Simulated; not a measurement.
# Lattice dynamics of LiF (model cell, started as zinc blende), part 3 of 3

Task: relax LiF (model cell, started as zinc blende), then find its harmonic phonons.

DFT PBEsol, scalar-relativistic, plane waves, PAW.

So far. Step 4 (Relaxing to small forces for the phonons): The forces vanish by symmetry and the pressure is -0.006 GPa, within the tolerances set. The cell now holds 10.02 Å³/atom. Step 5 (Linear response at the zone centre): Before it was imposed, the acoustic sum rule was missed by 3.6e-5 eV/Å² and the charge sum rule by 1.4e-5 e. Small misses are needed for a sound result but don't prove that mesh and cutoff are converged. The relaxed cell has a = 4.311 Å (conventional setting).

The structure was built from a prototype and need not be the compound's stable phase.

## Step 6: Response at finite wavevector

Stability and thermal properties need the whole zone. Linear response on a 4×4×4 q mesh gives force constants as far as a supercell of that size would, and the tensors from the zone-centre run are typed in so that the long-range dipole term is interpolated apart.

The input, input.yaml:

```yaml
crystal:
  lattice:
    - [0.0, 2.1556418767, 2.1556418767]
    - [2.1556418767, 0.0, 2.1556418767]
    - [2.1556418767, 2.1556418767, 0.0]
  atoms:
    - { symbol: Li, position: [0.0, 0.0, 0.0] }
    - { symbol: F, position: [0.25, 0.25, 0.25] }
kpoints:
  mp_grid: { grid: [8, 8, 8] }
hamiltonian:
  xc: pbesol
scf:
  occupations: { method: fixed }
output:
  eigenvalues: true
phonons:
  method: dfpt
  qmesh: [4, 4, 4]
  temperatures: { t_max: 1000, t_step: 50 }
  qpath:
    path:
      - [[0.0, 0.0, 0.0], [-0.5, -0.5, 0.0], [-0.375, -0.375, 0.25]]
      - [[-0.375, 0.0, 0.375], [0.0, 0.0, 0.0], [0.0, 0.0, 0.5], [-0.5, -0.25, 0.25], [-0.5, -0.5, 0.0]]
    npoints: 10
  non_analytic_term:
    high_frequency_dielectric_tensor: [[1.9043, 0.0, 0.0], [0.0, 1.9043, 0.0], [0.0, 0.0, 1.9043]]
    born_effective_charges:
      - { species: Li, tensor: [[0.9842, 0.0, 0.0], [0.0, 0.9842, 0.0], [0.0, 0.0, 0.9842]] }
      - { species: F, tensor: [[-0.9842, 0.0, 0.0], [0.0, -0.9842, 0.0], [0.0, 0.0, -0.9842]] }
    source: "zone-centre run at this cell"
```

Run with:

```bash
$ dft run input.yaml --threads 4 --pin off --max-ram 7168MiB --backend cpu --events-out ev --progress --plain --runs-dir out
```

Numbers of over 12 decimals in the logs are rounded to 6 here.

The log of the run:

```text
Warning: phonons: the dynamical matrix that this run interpolates holds no multipole term above the dipole-dipole one, and a site of this crystal is no centre of inversion, so its interpolated transverse optical and acoustic branches and sound speeds can stay off near Gamma, and the density of states and the thermodynamics with them. What a run solves at a wave vector of phonons.qpoints, Gamma apart, where the deck admits one, is free of this, and under fd what a larger phonons.supercell samples
[...]
Crystal: 2 atoms, lattice volume = 20.034 Å³
Basis set: ecut = 420 eV, 387 PW (Γ), exchange–correlation on 48×48×48 points (8 copies of the dense FFT grid, shifted against one another)
Bands: 9, of which v1, the nominal top of the filled ones, is band 5 counted from 1 (4 counted from 0)
Symmetry: 24 space group operations
k-points: 29 of 512 (time reversal used)
[...]
SCF iter   1: F=—  HF=-1006.497745 eV  |F-HF|=—  |Δ(HF+E_count)|=         —  Δρ=1.28e-2  dr2=2.01e-2  ethr=1.77e-3  ⟨swp⟩=4.0  Hψ=1515  notcnv=0  defer=44
[...]
SCF iter   7: F=-1006.491067 eV  HF=-1006.491067 eV  |F-HF|=1.14e-13  |Δ(HF+E_count)|=  1.05e-10  Δρ=3.32e-8  dr2=1.07e-13  ethr=1.00e-12  ⟨swp⟩=6.0  Hψ=1228  notcnv=0
SCF 1 converged in 7 iterations: F = -1006.491067 eV  dr2 = 1.07e-13
[...]
NSCF: frozen V_eff on 29 k-points
[...]
DFPT response loops at q = (0, 0, 0) (fractional): preconditioner auto → none (the input reference at scf.mixing.eps_inf says where Resta's filter doesn't serve); β = 0.50; Broyden in place of MSR1
[...]
SCF converged after 7 iterations
Free energy (F): -1006.491067 eV
[...]
Internal energy: -1006.491067 eV  (E = F + TS)
E sigma→0 (E₀):  -1006.491067 eV
Fermi energy:    -1.036325 eV
[...]
--- Band table (eV; the first three rows and the last of 29) ---
[...]
--- Phonons (Γ-DFPT): 2 representative perturbations + reference (Σ response iterations 7) ---
  ASR residual: 1.405e-5 → 0.000e0 eV/Å²; symmetrization residual: 8.996e-7 eV/Å²
  ASR residual per site (eV/Å²): 1.41e-5 8.89e-6
  Γ frequencies (cm⁻¹): 0.00 0.00 0.00 430.90 430.90 430.90
--- Phonons (arbitrary-q DFPT): 8 irreducible q on the 4×4×4 mesh ---
  q = [0.0000, 0.0000, 0.0000] (star 1, of the zone-centre solve; hermiticity 5.18e-7, symmetrization 4.80e-13): -0.00 -0.00 0.00 430.90 430.90 430.90
  q = [0.0000, 0.0000, 0.2500] (star 8, 2 solved perturbations on 288 of 512 k-point pairs; hermiticity 2.76e-7, symmetrization 2.37e-13): 85.44 85.44 224.90 431.89 431.89 619.84
[...]
q = [0.0000, 0.2500, 0.2500] (star 6, 4 solved perturbations in 528 linear systems a pass and spin channel, the states on 164 of 512 k-point pairs; hermiticity 2.95e-7, symmetrization 6.84e-14): 142.15 142.15 208.03 436.76 436.76 616.80
[...]
sum rule: each row above includes the acoustic sum rule's correction from the zone centre's row sums; it moved no ω² by more than (0.74 cm⁻¹)²
  mesh force constants: q→R imaginary residual 1.13e-18; ASR residual 1.405e-5 → 0.000e0 eV/Å²; symmetrization residual 2.665e-15 eV/Å²
  interpolated dispersion: 63 rows × 6 modes
  density of states and harmonic sums: on the 28×28×28 q-mesh, interpolated from the force constants of a 4×4×4 supercell (with the dipole–dipole term of supplied tensors)
  largest difference from the sums on the solved wave vectors: F 8.66e-3 eV, S 1.27e-5 and C_V 3.97e-6 eV/K
  zero-point energy: 0.128609 eV/cell   skipped modes (ω ≤ 0): 3   left out of the sums: 2.28e-5 of the cell's modes: C_V's classical limit lies that fraction below 3 k_B per atom; for a crystal, a wire or a layer, F and S can be off by more, and a phonons.interpolated_qmesh denser along its periods is the remedy for the sampling
```

Elapsed: 50 s, on 4 threads of Arm Neoverse N1, shared host; peak memory 0.49 GiB.

This step gave:

| Quantity | Value |
| --- | --- |
| sum-rule residual before enforcement | 1.41e-5 eV/Å² |
| lowest frequency on the path | 0 cm⁻¹ |
| highest frequency on the path or at a solved wavevector | 656.9 cm⁻¹ |
| mean frequency | 345.8 cm⁻¹ |
| Debye temperature (second moment) | 701 K |
| logarithmic mean frequency | 305.4 cm⁻¹ |
| lowest mode on the q mesh (acoustic modes at Γ apart) | 85.44 cm⁻¹ |
| zero-point energy per atom | 64.3 meV |
| heat capacity at 300 K | 19.52 J/(mol atoms K) |
| vibrational entropy at 300 K | 18.46 J/(mol atoms K) |
| edges of the widest gap between branches, on path and mesh | 347.9, 430.9 cm⁻¹ |

Frequencies (cm⁻¹) solved at each irreducible wavevector; negative means imaginary. Frequencies by wavevector, by row:

| q in reciprocal lattice units | star | mode 1 | mode 2 | mode 3 | mode 4 | mode 5 | mode 6 |
| --- | --- | --- | --- | --- | --- | --- | --- |
| 0 0 0 | 1 | 0 | 0 | 0 | 430.9 | 430.9 | 430.9 |
| 0 0 0.25 | 8 | 85.4 | 85.4 | 224.9 | 431.9 | 431.9 | 619.8 |
| 0 0 -0.5 | 4 | 121 | 121 | 347.9 | 432.8 | 432.8 | 562.7 |
| 0 0.25 0.25 | 6 | 142.2 | 142.2 | 208 | 436.8 | 436.8 | 616.8 |
| 0 0.25 -0.5 | 24 | 169.7 | 224.8 | 311.3 | 436.4 | 454.6 | 540.2 |
| 0 0.25 -0.25 | 12 | 126.4 | 231.8 | 278.6 | 431.6 | 459.3 | 553 |
| 0 -0.5 -0.5 | 3 | 206.3 | 206.3 | 334 | 440.1 | 440.1 | 552.6 |
| 0.25 -0.5 -0.25 | 6 | 244 | 259.3 | 299.8 | 441.5 | 479.4 | 484.7 |

Interpolated from a 4×4×4 q mesh, with the LO-TO term (at Γ the limit along the path; where Γ stands inside the path, tables give the limit on arrival). The phonon branches at the labelled points (cm⁻¹):

| point | branch 1 | branch 2 | branch 3 | branch 4 | branch 5 | branch 6 |
| --- | --- | --- | --- | --- | --- | --- |
| Γ | 0 | 0 | 0 | 431 | 431 | 657 |
| X | 206 | 206 | 334 | 440 | 440 | 553 |
| U | 182 | 278 | 310 | 437 | 463 | 513 |
| jump to K | 182 | 278 | 310 | 437 | 463 | 513 |
| Γ | 0 | 0 | 0 | 431 | 431 | 657 |
| L | 121 | 121 | 348 | 433 | 433 | 563 |
| W | 244 | 259 | 300 | 442 | 479 | 485 |
| X | 206 | 206 | 334 | 440 | 440 | 553 |

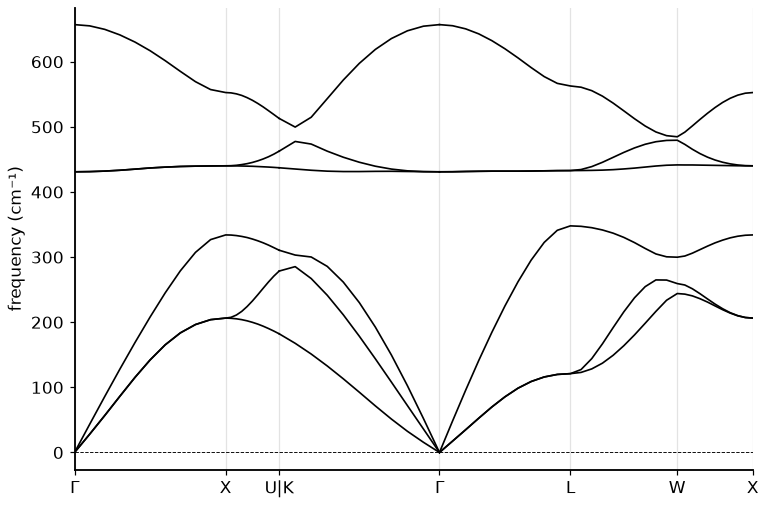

Phonon branches along the path.

The phonon density of states has structure finer than the step of the table below, so its rows give means over 50 cm⁻¹, whole bins alone (the curve runs from 5 to 655 cm⁻¹). Peaks (cm⁻¹: height): 305.0: 0.0194, 435.0: 0.117.

Tetrahedra on a 28×28×28 mesh, mean over bins of 10 cm-1. Interpolated from a 4×4×4 q mesh. Table of phonon density of states by wavenumber; means over each step:

| wavenumber (cm⁻¹) | phonon density of states (1/cm⁻¹/cell) |
| --- | --- |
| 50 | 0.00147 |
| 100 | 0.00625 |
| 150 | 0.0135 |
| 200 | 0.0141 |
| 250 | 0.00997 |
| 300 | 0.0121 |
| 350 | 0.00258 |
| 400 | 1.0e-6 |
| 450 | 0.0392 |
| 500 | 0.00522 |
| 550 | 0.00923 |
| 600 | 0.00497 |

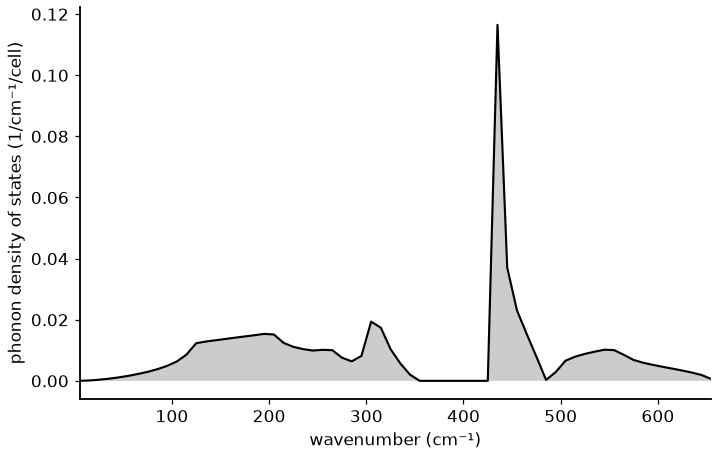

Phonon density of states, plotted against wavenumber.

The partial phonon density of states has structure finer than the step of the table below, so its rows give means over 25 cm⁻¹, whole bins alone (the curve runs from -10 to 685 cm⁻¹). Peaks (cm⁻¹: height): F 191.1: 0.0124, 309.1: 0.0179, 435.9: 0.0207; Li 435.9: 0.0712, 545.2: 0.0105.

Phonopy on the run's constants, 21x21x21 mesh, Gaussian sigma 5.0 cm-1. Interpolated from a 4×4×4 q mesh. The partial phonon density of states by wavenumber; means over each step; values in 1/cm⁻¹/cell:

| wavenumber (cm⁻¹) | F | Li |
| --- | --- | --- |
| 25 | 2.9e-4 | 1.1e-4 |
| 50 | 0.00104 | 3.7e-4 |
| 75 | 0.00227 | 7.8e-4 |
| 100 | 0.00436 | 0.00144 |
| 125 | 0.00862 | 0.00268 |
| 150 | 0.0104 | 0.00301 |
| 175 | 0.0115 | 0.00300 |
| 200 | 0.0121 | 0.00278 |
| 225 | 0.00947 | 0.00187 |
| 250 | 0.00859 | 0.00146 |
| 275 | 0.00703 | 0.00106 |
| 300 | 0.0124 | 9.0e-4 |
| 325 | 0.0106 | 3.5e-4 |
| 350 | 0.00155 | 1.9e-5 |
| 375 | 0 | 0 |
| 400 | 5.6e-7 | 1.7e-6 |
| 425 | 0.00735 | 0.0246 |
| 450 | 0.00788 | 0.0322 |
| 475 | 9.1e-4 | 0.00721 |
| 500 | 9.8e-5 | 0.00463 |
| 525 | 2.7e-4 | 0.00834 |
| 550 | 5.8e-4 | 0.00930 |
| 575 | 8.2e-4 | 0.00619 |
| 600 | 8.7e-4 | 0.00406 |
| 625 | 7.4e-4 | 0.00263 |
| 650 | 3.2e-4 | 9.7e-4 |

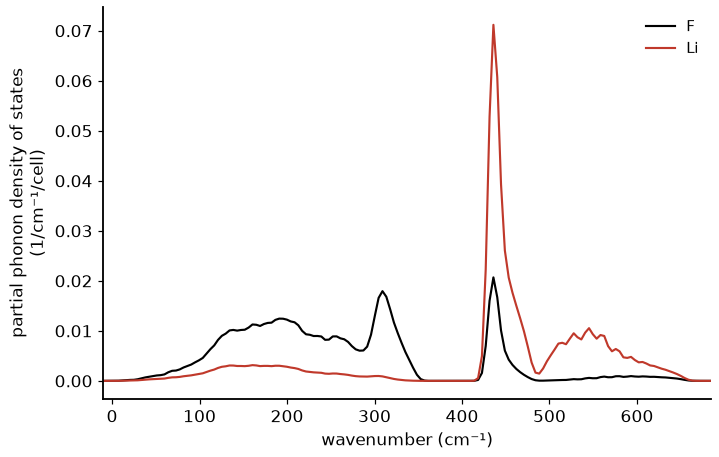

Partial phonon density of states, plotted against wavenumber.

Second derivatives of the energy by pair, one row for each kind of neighbour of each atom listed. Each entry sums the pair over the periodic images of the supercell that the q mesh stands for, and in a polar crystal it holds the long-range dipole part too. Force constants by pair, by row:

| atom | neighbour | distance (Å) | third of the trace (eV/Å²) | along the pair's line (eV/Å²) |
| --- | --- | --- | --- | --- |
| Li1 | itself | 0 | 5.197 | – |
| Li1 | F | 1.867 | -1.205 | -2.203 |
| Li1 | Li | 3.049 | -0.0442 | -0.6358 |
| Li1 | F | 3.575 | 0.0084 | 0.3129 |
| Li1 | Li | 4.311 | -0.01 | -0.1708 |
| Li1 | F | 4.698 | 0.0404 | 0.2009 |
| Li1 | Li | 5.28 | -0.028 | -0.1245 |
| Li1 | F | 5.601 | 0.02 | 0.0858 |
| Li1 | F | 5.601 | 0.0134 | 0.0791 |
| F2 | itself | 0 | 5.594 | – |
| F2 | Li | 1.867 | -1.205 | -2.203 |
| F2 | F | 3.049 | -0.0844 | -0.6947 |
| F2 | Li | 3.575 | 0.0084 | 0.3129 |
| F2 | F | 4.311 | -0.0087 | -0.1584 |
| F2 | Li | 4.698 | 0.0404 | 0.2009 |
| F2 | F | 5.28 | -0.022 | -0.1146 |
| F2 | Li | 5.601 | 0.0134 | 0.0791 |
| F2 | Li | 5.601 | 0.02 | 0.0858 |

Harmonic thermodynamic functions per atom, from the density of states. Interpolated from a 4×4×4 q mesh. Thermodynamic functions, by row:

| T (K) | F_vib (meV/atom) | S (J/mol-atom/K) | C_V (J/mol-atom/K) |
| --- | --- | --- | --- |
| 0 | 64.3 | 0 | 0 |
| 50 | 64.2 | 0.789 | 2.066 |
| 100 | 63.09 | 3.723 | 7.027 |
| 200 | 55.32 | 11.36 | 15.27 |
| 300 | 39.76 | 18.46 | 19.52 |
| 400 | 17.45 | 24.4 | 21.59 |
| 500 | -10.47 | 29.34 | 22.7 |
| 600 | -43.11 | 33.54 | 23.34 |
| 700 | -79.81 | 37.17 | 23.75 |
| 800 | -120 | 40.37 | 24.02 |
| 900 | -163.4 | 43.2 | 24.21 |
| 1000 | -209.5 | 45.76 | 24.34 |

Harmonic mean-square displacement, third of the trace. Interpolated from a 4×4×4 q mesh. Mean square displacements, by row:

| T (K) | Li1 U_eq (Å²) | F2 U_eq (Å²) |
| --- | --- | --- |
| 0 | 0.00689 | 0.00438 |
| 100 | 0.00839 | 0.00604 |
| 300 | 0.01537 | 0.01355 |
| 600 | 0.02809 | 0.02607 |

Symmetry leaves 8 wavevectors to solve. The lowest mode among them, the acoustic zeros apart, lies at q = (0, 0, 0.25) and is real, 85.4 cm⁻¹.

## Step 7: Another isotope

An isotope changes the mass and not the force constants, so no new electronic calculation is needed; the shifts show which modes move this element.

The same force constants with the mass of Li changed from 6.940 to 6.015 u (phonopy, no LO-TO term). Both lists are sorted by frequency; levels can cross, so a row need not hold one and the same mode. Modes under 3 cm⁻¹ are left out. Isotope shifts, by row:

| q | rank | natural mass (cm⁻¹) | changed mass (cm⁻¹) |
| --- | --- | --- | --- |
| 0 0 0 | 4 | 430.9 | 454.5 |
| 0 0 0 | 5 | 430.9 | 454.5 |
| 0 0 0 | 6 | 430.9 | 454.5 |
| 0 0 0.25 | 1 | 85.44 | 86.92 |
| 0 0 0.25 | 2 | 85.44 | 86.92 |
| 0 0 0.25 | 3 | 224.9 | 228 |
| 0 0 0.25 | 4 | 431.9 | 456 |
| 0 0 0.25 | 5 | 431.9 | 456 |
| 0 0 0.25 | 6 | 619.8 | 656.8 |
| 0 0 -0.5 | 1 | 121 | 123 |
| 0 0 -0.5 | 2 | 121 | 123 |
| 0 0 -0.5 | 3 | 347.9 | 348 |
| 0 0 -0.5 | 4 | 432.8 | 457.5 |
| 0 0 -0.5 | 5 | 432.8 | 457.5 |
| 0 0 -0.5 | 6 | 562.7 | 604.2 |
| 0 0.25 0.25 | 1 | 142.2 | 144.4 |
| 0 0.25 0.25 | 2 | 142.2 | 144.4 |
| 0 0.25 0.25 | 3 | 208 | 210.9 |
| 0 0.25 0.25 | 4 | 436.8 | 461.9 |
| 0 0.25 0.25 | 5 | 436.8 | 461.9 |
| 0 0.25 0.25 | 6 | 616.8 | 653.3 |

A mode of this element alone would shift by +7.41 %. The highest zone-centre frequency without the field goes from 430.9 to 454.5 cm⁻¹ (+5.5 %). The product of the frequency ratios over all optical modes at Γ is 1.174; the product rule, (m/m′)^(3k/2) (M′/M)^(3/2) with k = 1 such atoms and M the mass of the cell, gives 1.174.

## Step 8: Outcome

```yaml
space_group_after_relaxation_within_0p01_a: F-43m
volume_per_atom: 10.0 Å³
gap_on_the_k_mesh: 7.67 eV
highest_optical_mode_at_the_zone_centre_no_lo_to_term: 431 cm⁻¹
top_of_the_zone_centre_spectrum_with_the_field: 657 cm⁻¹
lowest_optical_zone_centre_mode: 431 cm⁻¹
mean_high_frequency_dielectric_constant: 1.90
mean_static_dielectric_constant: 4.42
largest_born_charge_third_of_the_trace: 0.984 e
lowest_mode_on_the_q_mesh_acoustic_modes_at_gamma_apart: 85.4 cm⁻¹
highest_frequency_on_the_path_or_at_a_solved_wavevector: 657 cm⁻¹
zero_point_energy_per_atom: 64.3 meV
heat_capacity_at_300_k: 19.5 J/(mol atoms K)
vibrational_entropy_at_300_k: 18.5 J/(mol atoms K)
debye_temperature_second_moment: 701 K
imaginary_modes_on_the_4x4x4_q_mesh: none
```

What this shows: The structure is a minimum as far as tested: no mode is imaginary at the 8 irreducible wavevectors of the 4×4×4 mesh, and the softest away from the acoustic zeros lies at 85 cm⁻¹. Without the field, the optical modes at Γ form one degenerate level at 431 cm⁻¹. The highest mode in this list at Γ, 430.9 cm⁻¹, is mostly motion of Li (73 % of the kinetic energy). With the macroscopic field of the longitudinal modes the top of the zone-centre spectrum lies at 657 cm⁻¹, against 431 cm⁻¹ without it. Lattice motion raises the mean dielectric constant from 1.904 to 4.425. The strongest infrared line is at 431 cm⁻¹. Averaged over orientations, the strongest Raman line at 532 nm and 300 K is at 431 cm⁻¹, among the modes without the field; their longitudinal partners can be Raman active too. On the path and the mesh, the widest gap between branches runs from 348 to 431 cm⁻¹. The program warns that the interpolation holds no quadrupole term, so branches close to Γ can be off in this crystal. The starting cell was built on a prototype and not taken from a measurement, so the phase need not exist. These are harmonic frequencies at zero temperature: anharmonic shifts, linewidths and thermal expansion are left out.

[Logs are printed without paths, hosts, clocks, repeated set-up lines and the standing remarks that a program may print on its own settings, such as how far it seeks lower states.]

[Hosts, paths, dates, database ids (printed as entryN), source tags and the programs' standing remarks are cut or masked in the printed files.]
